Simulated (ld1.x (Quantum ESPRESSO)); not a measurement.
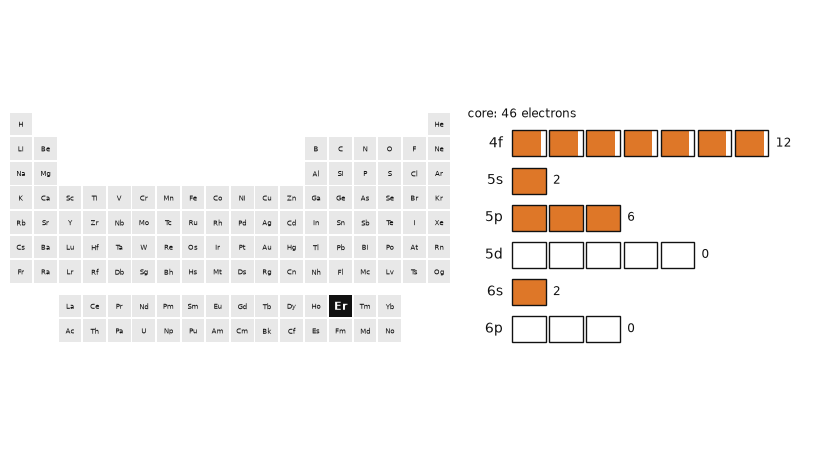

Left, the place of erbium in the periodic table; right, the valence shells of the reference configuration: a box for each of the 2l + 1 orbitals, shaded by the share of the shell that is filled, with the electron count at the right.

## Er: pseudopotential generation (part 1 of 2)

- system: erbium (Er, Z = 68), core [Kr] 4d10, reference valence 4f12 5s2 5p6 5d0 6s2 6p0, valence charge 22.
- method: ultrasoft potential, PBEsol, fully relativistic, made with ld1.x (Quantum ESPRESSO) 7.5

**Input file**
```
 &input
   title='Er', zed=68., rel=2, dft='PBESOL', iswitch=3,
   config='[Xe] 4f12 5d0 6s2 6p0', rel_dist='average',
   nld=7, rlderiv=3.00, eminld=-6.0, emaxld=5.0, deld=0.02
 /
 &inputp
   pseudotype=3, tm=.true., lloc=-2, rcloc=2.65,
   nlcc=.true.,
   file_pseudopw='Er.UPF', file_wfcaegen='ae.wfc', file_wfcncgen='nc.wfc', file_beta='beta', file_chi='chi', file_wfcusgen='us.wfc'
 /
8
5S  1  0   2.00   0.00  1.60  1.70  0.0
6S  2  0   2.00   0.00  1.60  1.70  0.0
5P  2  1   6.00   0.00  2.00  2.30  0.0
6P  3  1   0.00   0.00  2.00  2.30  0.0
5D  3  2   0.00   0.00  2.60  2.75  0.0
5D  3  2   0.00   0.17  2.60  2.75  0.0
4F  4  3  12.00   0.00  1.10  1.20  0.0
4F  4  3   0.00   1.15  1.10  1.20  0.0
 &test
   configts(1)='4f12 5s2 5p6 5d0 6s2 6p0'
 /
```

**Input of the test run**
```
 &input
   title='Er', zed=68., rel=2, dft='PBESOL', iswitch=2,
   config='[Xe] 4f12 5d0 6s2 6p0', rel_dist='average'
 /
 &test
   file_pseudo='Er.UPF', nconf=8,
   configts(1)='4f12 5s2 5p6 5d0 6s2 6p0',
   configts(2)='4f12 5s2 5p6 5d0 6s1 6p0',
   configts(3)='4f12 5s2 5p6 5d0 6s0 6p0',
   configts(4)='4f11 5s2 5p6 5d0 6s0 6p0',
   configts(5)='4f12 5s2 5p6 5d1 6s1 6p0',
   configts(6)='4f12 5s2 5p6 5d0.5 6s1.5 6p0',
   configts(7)='4f11 5s2 5p6 5d1 6s1 6p0',
   configts(8)='4f11 5s2 5p6 5d0 6s2 6p0'
 /
```

Hardware: 1 CPU thread, shared host.

Command:
```bash
ld1.x < Er.in > Er.out
```

**Output**
```
     Program LD1 v.7.5
 classical turning point too close to mesh           4           3           3
 classical turning point too close to mesh           4           3          -4
     --------------------------- All-electron run ----------------------------

     Er
     dirac relativistic calculation

     atomic number is 68.00
     dft =PBESOL   lsd =0 sic =0 latt =0  beta=0.20 tr2=1.0E-14
     Exchange-correlation= PBESOL
                           (   1   4  10   8   0   0   0)
     mesh =1267 r(mesh) = 100.03222 a.u. xmin = -7.00 dx = 0.01250
     1 Ry =  13.60569312 eV, c = 137.03599908

     n l j   nl                  e(Ry)          e(Ha)          e(eV)
     Spin orbit split results
     1 0 0.5 1S 1( 2.00)     -4210.4637     -2105.2319    -57286.2772
     2 0 0.5 2S 1( 2.00)      -706.9556      -353.4778     -9618.6209
     2 1 0.5 2P 1( 2.00)      -673.3752      -336.6876     -9161.7361
     2 1 1.5 2P 1( 4.00)      -606.0226      -303.0113     -8245.3579
     3 0 0.5 3S 1( 2.00)      -158.3800       -79.1900     -2154.8703
     3 1 0.5 3P 1( 2.00)      -143.6494       -71.8247     -1954.4494
     3 1 1.5 3P 1( 4.00)      -129.5053       -64.7527     -1762.0094
     4 0 0.5 4S 1( 2.00)       -31.2207       -15.6104      -424.7794
     4 1 0.5 4P 1( 2.00)       -25.3374       -12.6687      -344.7329
     4 1 1.5 4P 1( 4.00)       -22.1491       -11.0745      -301.3533
     3 2 1.5 3D 1( 4.00)      -104.3098       -52.1549     -1419.2070
     3 2 2.5 3D 1( 6.00)      -101.2178       -50.6089     -1377.1380
     5 0 0.5 5S 1( 2.00)        -3.8080        -1.9040       -51.8105
     5 1 0.5 5P 1( 2.00)        -2.2231        -1.1116       -30.2475
     5 1 1.5 5P 1( 4.00)        -1.8285        -0.9142       -24.8779
     4 2 1.5 4D 1( 4.00)       -12.4683        -6.2341      -169.6393
     4 2 2.5 4D 1( 6.00)       -11.8889        -5.9445      -161.7573
     4 3 2.5 4F 1( 5.14)        -0.2786        -0.1393        -3.7900
     4 3 3.5 4F 1( 6.86)        -0.1989        -0.0995        -2.7067
     5 2 1.5 5D 1( 0.00)        -0.0774        -0.0387        -1.0536
     5 2 2.5 5D 1( 0.00)        -0.0635        -0.0318        -0.8641
     6 0 0.5 6S 1( 2.00)        -0.2831        -0.1415        -3.8514
     6 1 0.5 6P 1( 0.00)        -0.0946        -0.0473        -1.2873
     6 1 1.5 6P 1( 0.00)        -0.0770        -0.0385        -1.0473
     Averaged results
     1 0     1S 1( 2.00)     -4210.4637     -2105.2319    -57286.2772
     2 0     2S 1( 2.00)      -706.9556      -353.4778     -9618.6209
     2 1     2P 1( 6.00)      -628.4735      -314.2367     -8550.8173
     3 0     3S 1( 2.00)      -158.3800       -79.1900     -2154.8703
     3 1     3P 1( 6.00)      -134.2200       -67.1100     -1826.1561
     4 0     4S 1( 2.00)       -31.2207       -15.6104      -424.7794
     4 1     4P 1( 6.00)       -23.2118       -11.6059      -315.8132
     3 2     3D 1(10.00)      -102.4546       -51.2273     -1393.9656
     5 0     5S 1( 2.00)        -3.8080        -1.9040       -51.8105
     5 1     5P 1( 6.00)        -1.9600        -0.9800       -26.6677
     4 2     4D 1(10.00)       -12.1207        -6.0603      -164.9101
     4 3     4F 1(12.00)        -0.2331        -0.1165        -3.1710
     5 2     5D 1( 0.00)        -0.0691        -0.0345        -0.9399
     6 0     6S 1( 2.00)        -0.2831        -0.1415        -3.8514
     6 1     6P 1( 0.00)        -0.0829        -0.0414        -1.1273

     final scf error:  7.8E-15 reached in  41 iterations

     Etot =  -26191.041649 Ry,  -13095.520824 Ha, -356347.275246 eV

     Ekin =   28912.025189 Ry,   14456.012595 Ha,  393368.142291 eV
     Encl =  -64820.198636 Ry,  -32410.099318 Ha, -881923.730811 eV
     Eh   =   10267.206466 Ry,    5133.603233 Ha,  139692.460410 eV
     Exc  =    -550.074669 Ry,    -275.037334 Ha,   -7484.147136 eV

     normalization and overlap integrals

     s(1S/1S) =  1.000000  <r> =   0.0204  <r2> =    0.0006  r(max) =   0.0128
     s(2S/2S) =  1.000000  <r> =   0.0859  <r2> =    0.0088  r(max) =   0.0738
     s(2P/2P) =  1.000000  <r> =   0.0715  <r2> =    0.0063  r(max) =   0.0553
     s(2P/2P) =  1.000000  <r> =   0.0788  <r2> =    0.0076  r(max) =   0.0611
     s(3S/3S) =  1.000000  <r> =   0.2250  <r2> =    0.0580  r(max) =   0.2081
     s(3P/3P) =  1.000000  <r> =   0.2147  <r2> =    0.0537  r(max) =   0.1955
     s(3P/3P) =  1.000000  <r> =   0.2284  <r2> =    0.0605  r(max) =   0.2081
     s(4S/4S) =  1.000000  <r> =   0.5081  <r2> =    0.2918  r(max) =   0.4750
     s(4P/4P) =  1.000000  <r> =   0.5172  <r2> =    0.3048  r(max) =   0.4750
     s(4P/4P) =  1.000000  <r> =   0.5488  <r2> =    0.3429  r(max) =   0.5056
     s(3D/3D) =  1.000000  <r> =   0.2013  <r2> =    0.0476  r(max) =   0.1641
     s(3D/3D) =  1.000000  <r> =   0.2055  <r2> =    0.0495  r(max) =   0.1683
     s(5S/5S) =  1.000000  <r> =   1.2538  <r2> =    1.7730  r(max) =   1.1113
     s(5P/5P) =  1.000000  <r> =   1.4188  <r2> =    2.2972  r(max) =   1.2129
     s(5P/5P) =  1.000000  <r> =   1.5334  <r2> =    2.6888  r(max) =   1.3073
     s(4D/4D) =  1.000000  <r> =   0.5774  <r2> =    0.3875  r(max) =   0.5056
     s(4D/4D) =  1.000000  <r> =   0.5887  <r2> =    0.4027  r(max) =   0.5184
     s(4F/4F) =  1.000000  <r> =   0.8202  <r2> =    0.9397  r(max) =   0.5056
     s(4F/4F) =  1.000000  <r> =   0.8445  <r2> =    1.0159  r(max) =   0.5120
     s(5D/5D) =  1.000000  <r> =   3.4839  <r2> =   15.9101  r(max) =   2.0503
     s(5D/5D) =  1.000000  <r> =   3.7185  <r2> =   18.1973  r(max) =   2.1554
     s(6S/6S) =  1.000000  <r> =   4.0005  <r2> =   18.2622  r(max) =   3.3804
     s(6P/6P) =  1.000000  <r> =   5.5203  <r2> =   35.3842  r(max) =   4.4504
     s(6P/6P) =  1.000000  <r> =   5.9635  <r2> =   41.3266  r(max) =   4.7970

     ------------------------ End of All-electron run ------------------------

     --------------------- Generating US pseudopotential ---------------------

      Generating local potential from pseudized AE potential:
      Matching radius rcloc =   2.6500
      Enforcing V''(0)=0 (lloc=-2)

      Local pseudo, rcloc= 2.666 Estimated cut-off energy=     4.75 Ry

      Computing core charge for nlcc:

       r > 0.67 : true rho core
       r < 0.67 : rho core = a sin(br)/r    a=  70.90  b=   3.80

      Integrated core pseudo-charge :  17.89

     Fully relativistic calculation: |psi|^2

     Wfc 5S LC norm =  0.99969824 SC norm =  0.00030174 missing  0.00000002

     Wfc 6S LC norm =  0.99997251 SC norm =  0.00002562 missing  0.00000187

     Wfc 5P LC norm =  0.99976549 SC norm =  0.00023446 missing  0.00000005

     Wfc 5P LC norm =  0.99979845 SC norm =  0.00020128 missing  0.00000027

     Wfc 6P LC norm =  0.99998640 SC norm =  0.00001307 missing  0.00000053

     Wfc 6P LC norm =  0.99998814 SC norm =  0.00000969 missing  0.00000218

     Wfc 5D LC norm =  0.99995437 SC norm =  0.00004535 missing  0.00000028

     Wfc 5D LC norm =  0.99995977 SC norm =  0.00003596 missing  0.00000426

     Wfc 4F LC norm =  0.99936202 SC norm =  0.00063798 missing  0.00000000

     Wfc 4F LC norm =  0.99938056 SC norm =  0.00061926 missing  0.00000018

      Wfc   5S  rcut= 1.617  Using Troullier-Martins method
      Wfc-us  5S rcutus= 1.700  Estimated cut-off energy=    18.15 Ry

      Wfc   6S  rcut= 1.617  Using Troullier-Martins method
      Wfc-us  6S rcutus= 1.700  Estimated cut-off energy=    33.30 Ry

      Wfc   5P  rcut= 2.025  Using Troullier-Martins method
      Wfc-us  5P rcutus= 2.294  Estimated cut-off energy=    16.24 Ry

      Wfc   5P  rcut= 2.025  Using Troullier-Martins method
      Wfc-us  5P rcutus= 2.294  Estimated cut-off energy=    15.99 Ry

      Wfc   6P  rcut= 2.025  Using Troullier-Martins method
      Wfc-us  6P rcutus= 2.294  Estimated cut-off energy=    30.08 Ry

      Wfc   6P  rcut= 2.025  Using Troullier-Martins method
      Wfc-us  6P rcutus= 2.294  Estimated cut-off energy=    28.91 Ry

      Wfc   5D  rcut= 2.600  Using Troullier-Martins method
      Wfc-us  5D rcutus= 2.733  Estimated cut-off energy=    15.06 Ry

      Wfc   5D  rcut= 2.600  Using Troullier-Martins method
      Wfc-us  5D rcutus= 2.733  Estimated cut-off energy=    15.01 Ry

      Wfc   5D  rcut= 2.600  Using Troullier-Martins method
      Wfc-us  5D rcutus= 2.733  Estimated cut-off energy=    15.90 Ry

      Wfc   5D  rcut= 2.600  Using Troullier-Martins method
      Wfc-us  5D rcutus= 2.733  Estimated cut-off energy=    15.73 Ry

      Wfc   4F  rcut= 1.111  Using Troullier-Martins method
      Wfc-us  4F rcutus= 1.198  Estimated cut-off energy=   110.51 Ry

      Wfc   4F  rcut= 1.111  Using Troullier-Martins method
      Wfc-us  4F rcutus= 1.198  Estimated cut-off energy=   110.37 Ry

      Wfc   4F  rcut= 1.111  Using Troullier-Martins method
      Wfc-us  4F rcutus= 1.198  Estimated cut-off energy=   143.99 Ry

      Wfc   4F  rcut= 1.111  Using Troullier-Martins method
      Wfc-us  4F rcutus= 1.198  Estimated cut-off energy=   138.41 Ry

     ------------------- End of pseudopotential generation -------------------

 classical turning point too close to mesh           4           3           3
 classical turning point too close to mesh           4           3          -4
     --------------------------- All-electron run ----------------------------

     Er
     dirac relativistic calculation

     atomic number is 68.00
     dft =PBESOL   lsd =0 sic =0 latt =0  beta=0.20 tr2=1.0E-14
     Exchange-correlation= PBESOL
                           (   1   4  10   8   0   0   0)
     mesh =1267 r(mesh) = 100.03222 a.u. xmin = -7.00 dx = 0.01250
     1 Ry =  13.60569312 eV, c = 137.03599908

     n l j   nl                  e(Ry)          e(Ha)          e(eV)
     Spin orbit split results
     1 0 0.5 1S 1( 2.00)     -4210.4637     -2105.2319    -57286.2772
     2 0 0.5 2S 1( 2.00)      -706.9556      -353.4778     -9618.6209
     2 1 0.5 2P 1( 2.00)      -673.3752      -336.6876     -9161.7361
     2 1 1.5 2P 1( 4.00)      -606.0226      -303.0113     -8245.3579
     3 0 0.5 3S 1( 2.00)      -158.3800       -79.1900     -2154.8703
     3 1 0.5 3P 1( 2.00)      -143.6494       -71.8247     -1954.4494
     3 1 1.5 3P 1( 4.00)      -129.5053       -64.7527     -1762.0094
     4 0 0.5 4S 1( 2.00)       -31.2207       -15.6104      -424.7794
     4 1 0.5 4P 1( 2.00)       -25.3374       -12.6687      -344.7329
     4 1 1.5 4P 1( 4.00)       -22.1491       -11.0745      -301.3533
     3 2 1.5 3D 1( 4.00)      -104.3098       -52.1549     -1419.2070
     3 2 2.5 3D 1( 6.00)      -101.2178       -50.6089     -1377.1380
     5 0 0.5 5S 1( 2.00)        -3.8080        -1.9040       -51.8105
     5 1 0.5 5P 1( 2.00)        -2.2231        -1.1116       -30.2475
     5 1 1.5 5P 1( 4.00)        -1.8285        -0.9142       -24.8779
     4 2 1.5 4D 1( 4.00)       -12.4683        -6.2341      -169.6393
     4 2 2.5 4D 1( 6.00)       -11.8889        -5.9445      -161.7573
     4 3 2.5 4F 1( 5.14)        -0.2786        -0.1393        -3.7900
     4 3 3.5 4F 1( 6.86)        -0.1989        -0.0995        -2.7067
     5 2 1.5 5D 1( 0.00)        -0.0774        -0.0387        -1.0536
     5 2 2.5 5D 1( 0.00)        -0.0635        -0.0318        -0.8641
     6 0 0.5 6S 1( 2.00)        -0.2831        -0.1415        -3.8514
     6 1 0.5 6P 1( 0.00)        -0.0946        -0.0473        -1.2873
     6 1 1.5 6P 1( 0.00)        -0.0770        -0.0385        -1.0473
     Averaged results
     1 0     1S 1( 2.00)     -4210.4637     -2105.2319    -57286.2772
     2 0     2S 1( 2.00)      -706.9556      -353.4778     -9618.6209
     2 1     2P 1( 6.00)      -628.4735      -314.2367     -8550.8173
     3 0     3S 1( 2.00)      -158.3800       -79.1900     -2154.8703
     3 1     3P 1( 6.00)      -134.2200       -67.1100     -1826.1561
     4 0     4S 1( 2.00)       -31.2207       -15.6104      -424.7794
     4 1     4P 1( 6.00)       -23.2118       -11.6059      -315.8132
     3 2     3D 1(10.00)      -102.4546       -51.2273     -1393.9656
     5 0     5S 1( 2.00)        -3.8080        -1.9040       -51.8105
     5 1     5P 1( 6.00)        -1.9600        -0.9800       -26.6677
     4 2     4D 1(10.00)       -12.1207        -6.0603      -164.9101
     4 3     4F 1(12.00)        -0.2331        -0.1165        -3.1710
     5 2     5D 1( 0.00)        -0.0691        -0.0345        -0.9399
     6 0     6S 1( 2.00)        -0.2831        -0.1415        -3.8514
     6 1     6P 1( 0.00)        -0.0829        -0.0414        -1.1273

     final scf error:  7.8E-15 reached in  41 iterations

     Etot =  -26191.041649 Ry,  -13095.520824 Ha, -356347.275246 eV

     Ekin =   28912.025189 Ry,   14456.012595 Ha,  393368.142291 eV
     Encl =  -64820.198636 Ry,  -32410.099318 Ha, -881923.730811 eV
     Eh   =   10267.206466 Ry,    5133.603233 Ha,  139692.460410 eV
     Exc  =    -550.074669 Ry,    -275.037334 Ha,   -7484.147136 eV

     normalization and overlap integrals

     s(1S/1S) =  1.000000  <r> =   0.0204  <r2> =    0.0006  r(max) =   0.0128
     s(2S/2S) =  1.000000  <r> =   0.0859  <r2> =    0.0088  r(max) =   0.0738
     s(2P/2P) =  1.000000  <r> =   0.0715  <r2> =    0.0063  r(max) =   0.0553
     s(2P/2P) =  1.000000  <r> =   0.0788  <r2> =    0.0076  r(max) =   0.0611
     s(3S/3S) =  1.000000  <r> =   0.2250  <r2> =    0.0580  r(max) =   0.2081
     s(3P/3P) =  1.000000  <r> =   0.2147  <r2> =    0.0537  r(max) =   0.1955
     s(3P/3P) =  1.000000  <r> =   0.2284  <r2> =    0.0605  r(max) =   0.2081
     s(4S/4S) =  1.000000  <r> =   0.5081  <r2> =    0.2918  r(max) =   0.4750
     s(4P/4P) =  1.000000  <r> =   0.5172  <r2> =    0.3048  r(max) =   0.4750
     s(4P/4P) =  1.000000  <r> =   0.5488  <r2> =    0.3429  r(max) =   0.5056
     s(3D/3D) =  1.000000  <r> =   0.2013  <r2> =    0.0476  r(max) =   0.1641
     s(3D/3D) =  1.000000  <r> =   0.2055  <r2> =    0.0495  r(max) =   0.1683
     s(5S/5S) =  1.000000  <r> =   1.2538  <r2> =    1.7730  r(max) =   1.1113
     s(5P/5P) =  1.000000  <r> =   1.4188  <r2> =    2.2972  r(max) =   1.2129
     s(5P/5P) =  1.000000  <r> =   1.5334  <r2> =    2.6888  r(max) =   1.3073
     s(4D/4D) =  1.000000  <r> =   0.5774  <r2> =    0.3875  r(max) =   0.5056
     s(4D/4D) =  1.000000  <r> =   0.5887  <r2> =    0.4027  r(max) =   0.5184
     s(4F/4F) =  1.000000  <r> =   0.8202  <r2> =    0.9397  r(max) =   0.5056
     s(4F/4F) =  1.000000  <r> =   0.8445  <r2> =    1.0159  r(max) =   0.5120
     s(5D/5D) =  1.000000  <r> =   3.4839  <r2> =   15.9101  r(max) =   2.0503
     s(5D/5D) =  1.000000  <r> =   3.7185  <r2> =   18.1973  r(max) =   2.1554
     s(6S/6S) =  1.000000  <r> =   4.0005  <r2> =   18.2622  r(max) =   3.3804
     s(6P/6P) =  1.000000  <r> =   5.5203  <r2> =   35.3842  r(max) =   4.4504
     s(6P/6P) =  1.000000  <r> =   5.9635  <r2> =   41.3266  r(max) =   4.7970

     ------------------------ End of All-electron run ------------------------

     Computing logarithmic derivative in   3.00195

       Warning: n=4, l=3 expected 0 nodes, found 1
       Setting wfc to zero for this iteration
       (This warning will only be printed once per wavefunction)

       Warning: n=1, l=0 expected 0 nodes, found 1
       Setting wfc to zero for this iteration
       (This warning will only be printed once per wavefunction)

     Computing logarithmic derivative in   3.00195
     Computing the partial wave expansion
     R is outside the sphere for l=    0 j= 0.50
     R is outside the sphere for l=    0 j= 0.50
     R is outside the sphere for l=    1 j= 0.50
     R is outside the sphere for l=    1 j= 0.50
     R is outside the sphere for l=    1 j= 1.50
     R is outside the sphere for l=    1 j= 1.50
     R is outside the sphere for l=    2 j= 1.50
     R is outside the sphere for l=    2 j= 1.50
     R is outside the sphere for l=    2 j= 2.50
     R is outside the sphere for l=    2 j= 2.50
     R is outside the sphere for l=    3 j= 2.50
     R is outside the sphere for l=    3 j= 2.50
     R is outside the sphere for l=    3 j= 3.50
     R is outside the sphere for l=    3 j= 3.50

     ---------------------- Testing the pseudopotential ----------------------

     Er
     dirac relativistic calculation

     atomic number is 68.00   valence charge is 22.00
     dft =PBESOL   lsd =0 sic =0 latt =0  beta=0.20 tr2=1.0E-14
     mesh =1267 r(mesh) = 100.03222 xmin = -7.00 dx = 0.01250

     n l  j  nl             e AE (Ry)       e PS (Ry)    De AE-PS (Ry)
     4 3 2.5 4F   1( 5.14)       -0.27856       -0.36557        0.08701  !
     4 3 3.5 4F   1( 6.86)       -0.19894       -0.28551        0.08657  !
     1 0 0.5 5S   1( 2.00)       -3.80800       -3.89143        0.08342  !
     2 1 0.5 5P   1( 2.00)       -2.22315       -2.30492        0.08177  !
     2 1 1.5 5P   1( 4.00)       -1.82849       -1.90937        0.08088  !
     3 2 1.5 5D   1( 0.00)       -0.07744       -0.10067        0.02323  !
     3 2 2.5 5D   1( 0.00)       -0.06351       -0.08256        0.01905  !
     2 0 0.5 6S   1( 2.00)       -0.28307       -0.25824       -0.02483  !
     3 1 0.5 6P   1( 0.00)       -0.09462       -0.09068       -0.00394
     3 1 1.5 6P   1( 0.00)       -0.07698       -0.08425        0.00727  !

     eps = 9.0E-15  iter = 18

     Etot =  -26191.041649 Ry,  -13095.520824 Ha, -356347.275246 eV
     Etotps =  -438.374107 Ry,    -219.187053 Ha,   -5964.383568 eV

     Ekin =     118.125938 Ry,      59.062969 Ha,    1607.185257 eV
     Encl =    -724.201713 Ry,    -362.100857 Ha,   -9853.266271 eV
     Ehrt =     364.663860 Ry,     182.331930 Ha,    4961.504571 eV
     Ecxc =    -107.807843 Ry,     -53.903921 Ha,   -1466.800428 eV
     (Ecc =     -55.745710 Ry,     -27.872855 Ha,    -758.459021 eV)
     Epseu=     -89.154348 Ry,     -44.577174 Ha,   -1213.006698 eV

     ---------------------- End of pseudopotential test ----------------------
```

**Output of the test run (extracts)**
```
     ---------------------- Testing the pseudopotential ----------------------

     Er
     dirac relativistic calculation

     atomic number is 68.00   valence charge is 22.00
     dft =PBESOL   lsd =0 sic =0 latt =0  beta=0.20 tr2=1.0E-14
     mesh =1267 r(mesh) = 100.03222 xmin = -7.00 dx = 0.01250

     n l  j  nl             e AE (Ry)       e PS (Ry)    De AE-PS (Ry)
     4 3 2.5 4F   1( 5.14)       -0.27856       -0.36557        0.08701  !
     4 3 3.5 4F   1( 6.86)       -0.19894       -0.28551        0.08657  !
     1 0 0.5 5S   1( 2.00)       -3.80800       -3.89143        0.08343  !
     2 1 0.5 5P   1( 2.00)       -2.22315       -2.30492        0.08177  !
     2 1 1.5 5P   1( 4.00)       -1.82849       -1.90937        0.08088  !
     3 2 1.5 5D   1( 0.00)       -0.07744       -0.10067        0.02323  !
     3 2 2.5 5D   1( 0.00)       -0.06351       -0.08256        0.01905  !
     2 0 0.5 6S   1( 2.00)       -0.28307       -0.25824       -0.02483  !
     3 1 0.5 6P   1( 0.00)       -0.09462       -0.09068       -0.00394
     3 1 1.5 6P   1( 0.00)       -0.07698       -0.08425        0.00727  !

     eps = 3.8E-15  iter = 20

     Etot =  -26191.041649 Ry,  -13095.520824 Ha, -356347.275244 eV
     Etotps =  -438.374109 Ry,    -219.187054 Ha,   -5964.383593 eV

     Ekin =     118.125936 Ry,      59.062968 Ha,    1607.185235 eV
     Encl =    -724.201714 Ry,    -362.100857 Ha,   -9853.266279 eV
     Ehrt =     364.663860 Ry,     182.331930 Ha,    4961.504579 eV
     Ecxc =    -107.807843 Ry,     -53.903922 Ha,   -1466.800428 eV
     (Ecc =     -55.745710 Ry,     -27.872855 Ha,    -758.459021 eV)
     Epseu=     -89.154348 Ry,     -44.577174 Ha,   -1213.006700 eV

     ---------------------- End of pseudopotential test ----------------------
```

(Continued in part 2.) Outcome of the run: generated; the Bessel test doesn't meet the 5p1/2 level; the pseudo-atom misses its reference levels by up to 1.18 eV (4f); ld1.x warns of wrong node counts.

Time and hardware: the run behind this took 5.2 s of wall time on one thread (processor not recorded).
